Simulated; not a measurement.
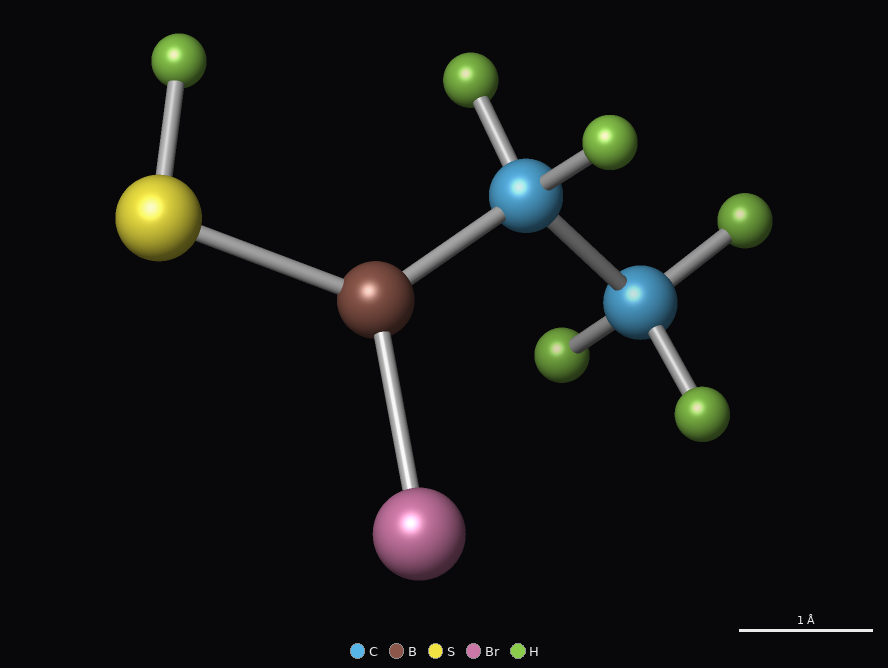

The picture shows the input geometry.

The calculation was set up as follows.

```yaml
crystal:
  periodic: [false, false, false]
  atoms:
    - {symbol: C, position_ang: [-0.661620, 1.285151, 0.348689]}
    - {symbol: C, position_ang: [0.071039, -0.040877, 0.536341]}
    - {symbol: B, position_ang: [0.666654, -0.685642, -0.756771]}
    - {symbol: S, position_ang: [0.657499, -2.429609, -1.139988]}
    - {symbol: Br, position_ang: [1.554439, 0.411295, -2.073041]}
    - {symbol: H, position_ang: [-1.005054, 1.681097, 1.306646]}
    - {symbol: H, position_ang: [-0.013553, 2.031970, -0.112703]}
    - {symbol: H, position_ang: [-1.535747, 1.166205, -0.295569]}
    - {symbol: H, position_ang: [0.928644, 0.113943, 1.208112]}
    - {symbol: H, position_ang: [-0.574064, -0.761218, 1.049932]}
    - {symbol: H, position_ang: [-0.022938, -2.829315, -0.050846]}
basis:
  gaussian: {orbitals: def2-SVP}
hamiltonian: {xc: {name: BLYP}, dispersion: d3bj}
md: {timestep: 2 fs, n_steps: 20, ensemble: nve, temperature: 1500, initial_velocities: maxwell_boltzmann, seed: 515}
```

Command:

```sh
dft run in.yaml --threads 4 --pin off --events-out ev --progress --plain --max-ram 10444MiB
```

Output (its end):

```
mean field -83715.53496784 eV, -3076.4891656406 hartree, gradient 1.7e-5 eV, S^2 0.000000; 1 other end points of the search recorded, 0 dependent functions left out
the calculation of the forces begins
reference -83715.53530141 eV, -3076.4891778988 hartree; 37, 37 occupied and 85, 85 virtual orbitals, 1368 factors
md step    20: t =    40.00 fs  T =   710.2 K  F+E_penalty+E_count = -83716.13956488 eV  E_kin = 0.826147 eV  conserved = -83715.31341828 eV  (30 SCF iters, 7 dispersion substeps)
Total energy: -83716.13989845 eV, -3076.5113964302 hartree
Atom 0 at    -0.492637     1.415708     0.436833 Å, force     2.242326     2.500855    -2.202325 eV/Å
Atom 1 at    -0.083812    -0.039314     0.389201 Å, force     0.667499    -2.932517     2.903808 eV/Å
Atom 2 at     0.626655    -0.783451    -0.814192 Å, force     0.055109     0.795853    -0.259691 eV/Å
Atom 3 at     0.698893    -2.613029    -1.061549 Å, force     0.369285     0.950145    -0.390897 eV/Å
Atom 4 at     1.537983     0.476985    -2.089530 Å, force    -0.188779    -0.909797     0.209265 eV/Å
Atom 5 at    -1.434451     1.765975     0.843165 Å, force    -0.794349    -0.644680     0.794316 eV/Å
Atom 6 at     0.352566     2.109628     1.022668 Å, force    -1.769138    -1.382150    -1.852020 eV/Å
Atom 7 at    -0.651373     1.704539    -0.750906 Å, force     0.831463     0.057706     2.588462 eV/Å
Atom 8 at     0.661296    -0.409353     1.292470 Å, force    -0.808145     1.230769    -1.518675 eV/Å
Atom 9 at    -0.866774    -0.738833     0.803573 Å, force    -0.352714     0.380114    -0.607115 eV/Å
Atom 10 at    -0.035488    -2.928131     0.025637 Å, force    -0.252558    -0.046299     0.334871 eV/Å
Dipole moment:    -0.260341    -0.136214     0.405699 e Å
```

Self-consistency was reached.

The run behind this (11 atoms in its input) took 31 s on 4 threads of Arm Neoverse V1. The host was shared, so the time is rough. The program was a development build.
